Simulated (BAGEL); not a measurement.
# SnCl4 (SMILES [Cl][Sn]([Cl])([Cl])[Cl]), step by step

Wanted: the energy (HF/x2c-SVPall), then a single-point energy (NEVPT2(2,2)/x2c-SVPall) of SnCl4. 

The calculation is run with BAGEL 1.2.2.

1 further run of the same task is left out (it didn't finish).

## Step 1: The molecule

The species is SnCl4 (5 atoms), meant as a singlet with charge 0. As SMILES, `[Cl][Sn]([Cl])([Cl])[Cl]`. The coordinates come from a PBE0-D4/def2-TZVP relaxation.

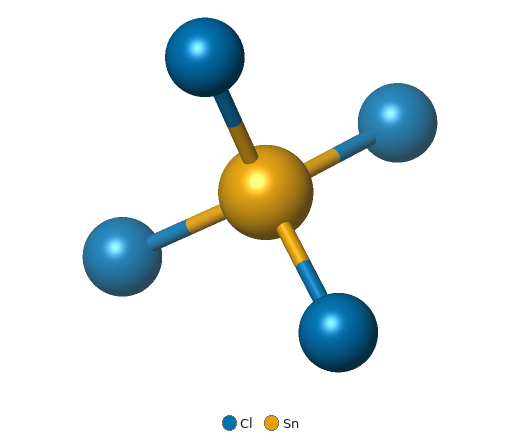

The structure, seen from a chosen angle (chlorine blue, tin amber).

## Step 2: A single-point energy at HF/x2c-SVPall (DKH2, density fitting with AutoAux) (run 1)

File hf.json:

```json
{ "bagel" : [

{
  "title" : "molecule",
  "basis" : "x2c-svpall.json",
  "df_basis" : "x2c-svpall-autoaux.json",
  "angstrom" : "false",
  "dkh" : "true",
  "geometry" : [
    { "atom" : "Cl", "xyz" : [    -2.07230579,    -0.30556493,     3.78123426 ] },
    { "atom" : "Sn", "xyz" : [    -0.00001323,     0.00000378,    -0.00005102 ] },
    { "atom" : "Cl", "xyz" : [     3.58829322,    -2.40705377,     0.12482208 ] },
    { "atom" : "Cl", "xyz" : [    -2.57378808,    -1.41383639,    -3.17199979 ] },
    { "atom" : "Cl", "xyz" : [     1.05783656,     4.12644754,    -0.73400175 ] }
  ]
},

{ "title" : "hf" },

{ "title" : "print", "file" : "orbitals.molden", "orbitals" : "true" }

]}
```

The basis set x2c-SVPall is read from a file made from the Basis Set Exchange's data (not shown).

The run is started by

```
$ BAGEL_NUM_THREADS=1 BAGEL hf.json > hf.out
```

What it wrote:

```text
* using 1 threads per process

  ===============================================================
  ===============================================================

  *** Geometry ***

  { "atom" : "Cl", "xyz" : [     -2.072306,     -0.305565,      3.781234 ] },
  { "atom" : "Sn", "xyz" : [     -0.000013,      0.000004,     -0.000051 ] },
  { "atom" : "Cl", "xyz" : [      3.588293,     -2.407054,      0.124822 ] },
  { "atom" : "Cl", "xyz" : [     -2.573788,     -1.413836,     -3.172000 ] },
  { "atom" : "Cl", "xyz" : [      1.057837,      4.126448,     -0.734002 ] },

  Number of auxiliary basis functions:      978

  Since a DF basis is specified, we compute 2- and 3-index integrals:
    o Being stored without compression. Storage requirement is 0.091 GB

  Number of basis functions:      108
  Number of electrons      :      118

    * METHOD: MOLECULE                             1.03

  *** RHF ***

  === Nuclear Repulsion ===
  1032.2038633201

      * DIIS with orbital gradients will be used.

  === RHF iteration (x2c-svpall.json) ===
      0      -8014.57474937          0.00669326           0.77
      1      -8014.63052701          0.00391063           0.77
      2      -8014.65112731          0.00033052           0.75
      3      -8014.65147449          0.00008851           0.79
      4      -8014.65149942          0.00001862           0.84
      5      -8014.65150055          0.00000378           0.83
      6      -8014.65150060          0.00000111           0.84
      7      -8014.65150060          0.00000046           0.82
      8      -8014.65150060          0.00000006           0.82
      9      -8014.65150060          0.00000001           0.77
    * SCF iteration converged.

    * Permanent dipole moment:
           (    0.000055,    -0.000003,     0.000174) a.u.

    * METHOD: HF                                   9.21

    * METHOD: PRINT                                0.03

  ===============================================================
```

Wall time 11 s (1 thread of Arm Neoverse V1, shared host); peak memory 0.38 GiB.

## Step 3: A single-point energy at NEVPT2(2,2)/x2c-SVPall (DKH2, density fitting with AutoAux) (run 2)

File input.json:

```json
{ "bagel" : [

{
  "title" : "molecule",
  "basis" : "x2c-svpall.json",
  "df_basis" : "x2c-svpall-autoaux.json",
  "dkh" : true,
  "geometry" : [
    { "atom" : "Cl", "xyz" : [ -2.07230579, -0.30556493,  3.78123426 ] },
    { "atom" : "Sn", "xyz" : [ -0.00001323,  0.00000378, -0.00005102 ] },
    { "atom" : "Cl", "xyz" : [  3.58829322, -2.40705377,  0.12482208 ] },
    { "atom" : "Cl", "xyz" : [ -2.57378808, -1.41383639, -3.17199979 ] },
    { "atom" : "Cl", "xyz" : [  1.05783656,  4.12644754, -0.73400175 ] }
  ]
},
{ "title" : "hf" },
{ "title" : "casscf", "nstate" : 1, "nact" : 2, "nclosed" : 58, "active" : [49, 63], "maxiter" : 200, "natocc" : true },
{ "title" : "nevpt2", "nstate" : 1, "nact" : 2, "nclosed" : 58, "active" : [49, 63], "maxiter" : 200, "natocc" : true, "ncore" : 38 },
{ "title" : "print", "file" : "orbitals.molden", "orbitals" : true }

]}
```

The basis set x2c-SVPall is read from a file made from the Basis Set Exchange's data (not shown).

The run is started by

```
$ BAGEL_NUM_THREADS=1 BAGEL input.json > input.out
```

What it wrote:

```text
* using 1 threads per process

  ===============================================================
  ===============================================================

  *** Geometry ***

  { "atom" : "Cl", "xyz" : [     -2.072306,     -0.305565,      3.781234 ] },
  { "atom" : "Sn", "xyz" : [     -0.000013,      0.000004,     -0.000051 ] },
  { "atom" : "Cl", "xyz" : [      3.588293,     -2.407054,      0.124822 ] },
  { "atom" : "Cl", "xyz" : [     -2.573788,     -1.413836,     -3.172000 ] },
  { "atom" : "Cl", "xyz" : [      1.057837,      4.126448,     -0.734002 ] },

  Number of auxiliary basis functions:      978

  Since a DF basis is specified, we compute 2- and 3-index integrals:
    o Being stored without compression. Storage requirement is 0.091 GB

  Number of basis functions:      108
  Number of electrons      :      118

    * METHOD: MOLECULE                             1.03

  *** RHF ***

  === Nuclear Repulsion ===
  1032.2038633201

      * DIIS with orbital gradients will be used.

  === RHF iteration (x2c-svpall.json) ===
      0      -8014.57474937          0.00669326           0.74
      1      -8014.63052701          0.00391063           0.77
      2      -8014.65112731          0.00033052           0.76
      3      -8014.65147449          0.00008851           0.78
      4      -8014.65149942          0.00001862           0.75
      5      -8014.65150055          0.00000378           0.79
      6      -8014.65150060          0.00000111           0.79
      7      -8014.65150060          0.00000046           0.80
      8      -8014.65150060          0.00000006           0.83
      9      -8014.65150060          0.00000001           0.79
    * SCF iteration converged.

    * Permanent dipole moment:
           (    0.000055,    -0.000003,     0.000174) a.u.

    * METHOD: HF                                   8.97

  ---------------------------
      CASSCF calculation
  ---------------------------

    ==== Active orbitals : =====
         Orbital 49
         Orbital 63
    ============================

    * nstate   :      1
    * nclosed  :     58
    * nact     :      2
    * nvirt    :     48
  === CASSCF iteration (x2c-svpall.json) ===

    * Using the second-order algorithm

      0  0     -8014.65214148     8.06e-05      0.13

      1  0     -8014.65245570     5.01e-05      3.19

      2  0     -8014.65285281     5.91e-05      2.86

      3  0     -8014.65418800     1.44e-04      3.19

      4  0     -8014.66018974     3.58e-04      3.21

      5  0     -8014.66114924     1.26e-04      3.61

      6  0     -8014.66104633     1.90e-04      3.74

      7  0     -8014.66123988     2.43e-05      3.43

      8  0     -8014.66127092     2.78e-05      3.47

      9  0     -8014.66127775     2.11e-05      3.49

     10  0     -8014.66127929     1.28e-05      3.82

     11  0     -8014.66127963     7.01e-06      3.60

     12  0     -8014.66127971     3.62e-06      3.40

     13  0     -8014.66127973     1.81e-06      3.57

     14  0     -8014.66127974     8.85e-07      3.47

     15  0     -8014.66127974     4.29e-07      3.53

     16  0     -8014.66127974     2.07e-07      3.52

     17  0     -8014.66127974     9.95e-08      3.51

     18  0     -8014.66127974     4.77e-08      3.33

     19  0     -8014.66127974     2.29e-08      3.25

     20  0     -8014.66127974     1.09e-08      3.13

     21  0     -8014.66127974     5.23e-09      3.06

    * Second-order optimization converged. *

     guess   0:   closed 1.                   open ..

  === FCI iteration ===

      0  0     -8014.65134770     5.59e-02      0.00
      1  0     -8014.66124768     2.40e-03      0.00
      2  0 *   -8014.66127974     2.95e-16      0.00

     * ci vector, state   0, <S^2> = 0.0000
       2.     0.9960649547
       .2    -0.0886262156

    * METHOD: CASSCF                              73.36

    * freezing 38 orbitals

  === DF-NEVPT2 calculation ===

    * 3-index integral transformation done
    * assembly done

      NEVPT2 correlation energy:   -0.6369902939      0.28

          (+0)     -0.5226126712
          (+0)'    -0.0449091126
          (+1)     -0.0176554164
          (+1)'    -0.0071765627
          (+2)     -0.0007833635
          (-1)     -0.0377781242
          (-1)'    -0.0011713282
          (-2)     -0.0049037151

      NEVPT2 total energy:       -8015.2982700312

    * METHOD: NEVPT2                               1.29

    * METHOD: PRINT                                0.03

  ===============================================================
```

Run time: 85 s. Hardware: 1 thread of Arm Neoverse V1, shared host; peak memory 0.46 GiB.

## Step 4: What came out

| quantity | value |
| --- | --- |
| run 1, HF/x2c-SVPall: total energy | -8014.65150 Eh |
| run 1, HF/x2c-SVPall: dipole moment | 0.00 D |
| run 1, HF/x2c-SVPall: HOMO energy | -13.08 eV |
| run 1, HF/x2c-SVPall: LUMO energy | 0.76 eV |
| run 1, HF/x2c-SVPall: HOMO–LUMO gap | 13.84 eV |
| run 2, NEVPT2(2,2)/x2c-SVPall: total energy | -8015.29827 Eh |
